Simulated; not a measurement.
# Energy of Hf₂NO₂ along a shift of atoms along one path

System: Hf₂NO₂ (slab, 5 atoms in the cell).
Method: DFT PBE+D3(BJ), scalar-relativistic, plane waves, PAW, PAW set soft_1, no spin polarisation.

The 6 runs differ only in the geometry, by a shift of atoms along one path in a fixed cell. The shift s is measured from run 4: O5 moves along the Cartesian direction (0.00, 0.00, −1.00), and Hf1, Hf2 and O4 with it in fixed proportion.

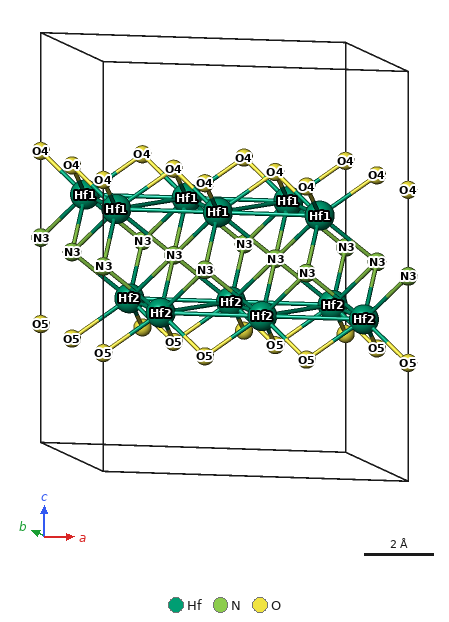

Figure 1. The structure of run 4 (ball-and-stick view of the 3 × 2 repeat of the cell, with the vacuum cut short, seen slightly off an axis; atoms are numbered from 1 in the order of the input). An atom can appear more than once, as a periodic image.

**Input of run 4**
```yaml
crystal:
  lattice:
    - [3.046, 0.0, 0.0]
    - [-1.523, 2.6379133799, 0.0]
    - [0.0, 0.0, 34.0]
  atoms:
    - { symbol: Hf, position: [0.3333333333, 0.6666666667, 0.5425494242] }
    - { symbol: Hf, position: [0.6666666667, 0.3333333333, 0.4574505758] }
    - { symbol: "N", position: [0.0, 0.0, 0.5] }
    - { symbol: O, position: [0.0, 0.0, 0.5752941176] }
    - { symbol: O, position: [0.0, 0.0, 0.4247058824] }
  periodic: [true, true, false]
basis:
  ecutwfc: 420
kpoints:
  mp_grid: { grid: [15, 15, 1] }
hamiltonian:
  xc: pbe
  pseudopotentials: { kind: paw, paw: { folder: soft_1 } }
  dispersion: d3bj
scf:
  occupations: { method: gaussian, width: 0.1 }
output:
  forces: true
  stress: true
  eigenvalues: true
```

Command:
```bash
dft run input.yaml --threads 1 --pin off --max-ram 3072MiB --backend cpu --events-out ev --progress --plain --runs-dir out
```

Lattice vectors (Å) and fractional positions of run 4:
```
   3.046000    0.000000    0.000000
  -1.523000    2.637913    0.000000
   0.000000    0.000000   34.000000
Hf  0.333333  0.666667  0.542549
Hf  0.666667  0.333333  0.457451
N   0.000000  0.000000  0.500000
O   0.000000  0.000000  0.575294
O   0.000000  0.000000  0.424706
```

Run 5 differs from it as follows:
```diff
-    - { symbol: Hf, position: [0.3333333333, 0.6666666667, 0.5425494242] }
-    - { symbol: Hf, position: [0.6666666667, 0.3333333333, 0.4574505758] }
+    - { symbol: Hf, position: [0.3333333333, 0.6666666667, 0.5432724319] }
+    - { symbol: Hf, position: [0.6666666667, 0.3333333333, 0.4567275681] }
-    - { symbol: O, position: [0.0, 0.0, 0.5752941176] }
-    - { symbol: O, position: [0.0, 0.0, 0.4247058824] }
+    - { symbol: O, position: [0.0, 0.0, 0.5765735294] }
+    - { symbol: O, position: [0.0, 0.0, 0.4234264706] }
```

**Results, with one run withheld**

| run | shift s of O5 (Å) | free energy per atom, from the lowest run given (meV) | force along the path (eV/Å) |
| --- | --- | --- | --- |
| 1 | −0.1745 | 69.68 | 4.588 |
| 2 | −0.1310 | 35.82 | 3.215 |
| 3 | −0.0875 | 13.46 | 1.942 |
| 4 | 0.0000 | 0.00 | −0.348 |
| 5 | 0.0435 | ? | ? |
| 6 | 0.0870 | 23.55 | −2.311 |

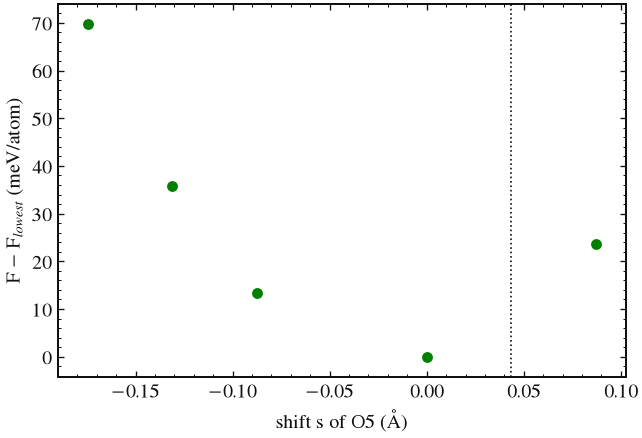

Figure 2. Free energy per atom of the runs given; the dotted line marks run 5.

What should run 5 give?

A cubic polynomial in the coordinate, fitted to the 5 runs given, misses them by at most 0.02 meV per atom. With x = s + 0.0612, it reads F = 5.1317 − 243.73 x + 2706.2 x² − 1504.9 x³ (meV per atom). At run 5 it gives 7.55 meV per atom, and the run itself gives 7.50. The slope of the fit gives a force −dF/ds of −1.367 eV/Å along the path (summed over the atoms that move), and the printed forces give −1.365 eV/Å. The fit has its minimum at s = −0.0143 Å.

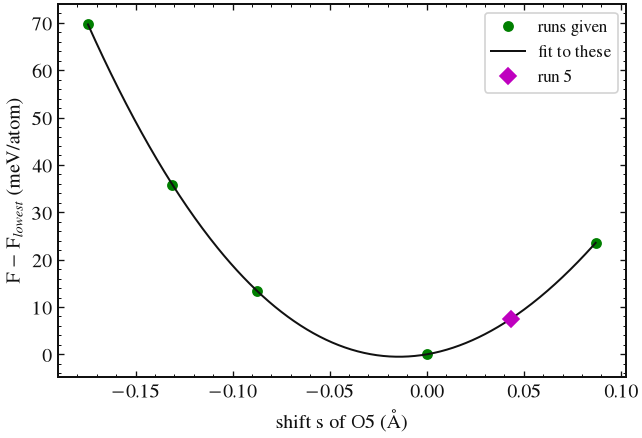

Figure 3. The fit and the withheld run.

**Output, shortened to warnings, some set-up lines, iterations and results (run 5)**
```
Basis set: ecut = 420 eV, 5297 PW (Γ), exchange–correlation on 48×48×480 points (8 copies of the dense FFT grid, shifted against one another)
Symmetry: 12 space group operations
k-points: 27 of 225
Initial density: superposition of atomic densities (neutral atoms: chi_scale 0, normalization atom)
[...]
SCF iter   1: F=—  HF=-32976.080889 eV  |F-HF|=—  |Δ(HF+E_count)|=         —  Δρ=8.13e-2  dr2=2.11e1  ethr=3.10e-3  ⟨swp⟩=9.9  Hψ=6540  notcnv=0  defer=16
SCF iter   2: F=—  HF=-32973.957863 eV  |F-HF|=—  |Δ(HF+E_count)|=    2.12e0  Δρ=8.01e-2  dr2=1.62e1  ethr=3.10e-3  ⟨swp⟩=6.5  Hψ=3870  notcnv=0  defer=61
SCF iter   3: F=—  HF=-32970.672733 eV  |F-HF|=—  |Δ(HF+E_count)|=    3.29e0  Δρ=1.10e-2  dr2=5.19e-1  ethr=3.10e-3  ⟨swp⟩=5.0  Hψ=3549  notcnv=0  defer=70
SCF iter   4: F=—  HF=-32970.627388 eV  |F-HF|=—  |Δ(HF+E_count)|=   4.53e-2  Δρ=4.33e-3  dr2=3.65e-2  ethr=7.52e-4  ⟨swp⟩=3.5  Hψ=2720  notcnv=0  defer=68
SCF iter   5: F=—  HF=-32970.582265 eV  |F-HF|=—  |Δ(HF+E_count)|=   4.51e-2  Δρ=2.07e-3  dr2=6.38e-3  ethr=5.30e-5  ⟨swp⟩=3.9  Hψ=3255  notcnv=0  defer=68
SCF iter   6: F=—  HF=-32970.582135 eV  |F-HF|=—  |Δ(HF+E_count)|=   1.30e-4  Δρ=7.54e-4  dr2=9.85e-4  ethr=9.24e-6  ⟨swp⟩=3.0  Hψ=2528  notcnv=0  defer=68
SCF iter   7: F=—  HF=-32970.583014 eV  |F-HF|=—  |Δ(HF+E_count)|=   8.79e-4  Δρ=2.34e-4  dr2=1.32e-4  ethr=1.43e-6  ⟨swp⟩=3.1  Hψ=2012  notcnv=0  defer=68
SCF iter   8: F=—  HF=-32970.583097 eV  |F-HF|=—  |Δ(HF+E_count)|=   8.28e-5  Δρ=6.09e-5  dr2=4.68e-6  ethr=1.92e-7  ⟨swp⟩=3.4  Hψ=2669  notcnv=0  defer=68
SCF iter   9: F=—  HF=-32970.583223 eV  |F-HF|=—  |Δ(HF+E_count)|=   1.26e-4  Δρ=2.04e-5  dr2=6.99e-7  ethr=6.79e-9  ⟨swp⟩=3.6  Hψ=2820  notcnv=0  defer=68
SCF iter  10: F=-32970.583223 eV  HF=-32970.583223 eV  |F-HF|=3.52e-7  |Δ(HF+E_count)|=   3.19e-8  Δρ=4.25e-6  dr2=3.07e-8  ethr=1.45e-10  ⟨swp⟩=22.0  Hψ=10780  notcnv=0
SCF 1 converged in 10 iterations: F = -32970.583223 eV  dr2 = 3.07e-8
SCF converged after 10 iterations
Free energy (F): -32970.583223 eV
Harris-Foulkes:  -32970.583223 eV  (|F-HF|=3.52e-7)
Internal energy: -32970.571237 eV  (E = F + TS)
E sigma→0 (E₀):  -32970.577230 eV
Entropy (-TS):   -0.011987 eV (-2.397 meV/atom)
Fermi energy:    -6.310211 eV
--- Per-component energies (eV) ---
  E_band       = -1570.568977
  E_kinetic    = 1285.218779
  E_local      = -362081.140815  (includes V_loc(G=0)·N_el)
  E_nonlocal   = 263.928883
  E_hartree    = 179982.638245
  E_xc         = -737.809196
  E_vxc        = -770.649229  (∫ρ·V_xc dr)
  E_paw        = -15852.212663  (= ΣΔE_a)
  E_vpaw       = -233.188947  (= ΣTr[D̂ρ^β])
  E_aug_tail   = 0.002454  (compensation charges beyond the density's cutoff)
  E_ewald      = 164169.829522
  E_disp       = -1.026447  (pairwise vdW)
  E_smearing   = -0.011987  (= −TS)
  E_closure    = 0.000000  (closes the sum)
  Σ components = -32970.583223   (vs F -32970.583223, Δ=0.00e0)
--- Forces (eV/Å), atoms counted from 1 ---
  atom   1  Hf     0.00000000     0.00000000    -0.62314151
  atom   2  Hf    -0.00000000    -0.00000000     0.62314151
  atom   3  N     -0.00000000     0.00000000     0.00000000
  atom   4  O     -0.00000000     0.00000000    -0.33057475
  atom   5  O      0.00000000    -0.00000000     0.33057475
  max |Σ_I F_I| component: 2.08e-17 eV/Å
--- 2D stress c σ (N/m, compression-positive) ---
       11.080598       0.000000       0.000000
        0.000000      11.080598       0.000000
        0.000000       0.000000       0.000000
  P = ½ c Tr σ = 11.0806 N/m
  ° read free of the cell's end (the report's vacuum.weakly_bound_levels)
```

Notes: Spin–orbit coupling is left out, which matters for Hf. The cell holds an odd number of electrons but the run has no spin polarisation, so a band is left half filled.

Time and hardware: 6 timed runs behind this (PBE+D3(BJ) single point; inputs of 5 atoms) took 18 to 26 s of wall time each (median 21 s), on one thread of Intel Xeon Platinum 8488C (Sapphire Rapids). The hosts were shared with other jobs. The program was a development build.
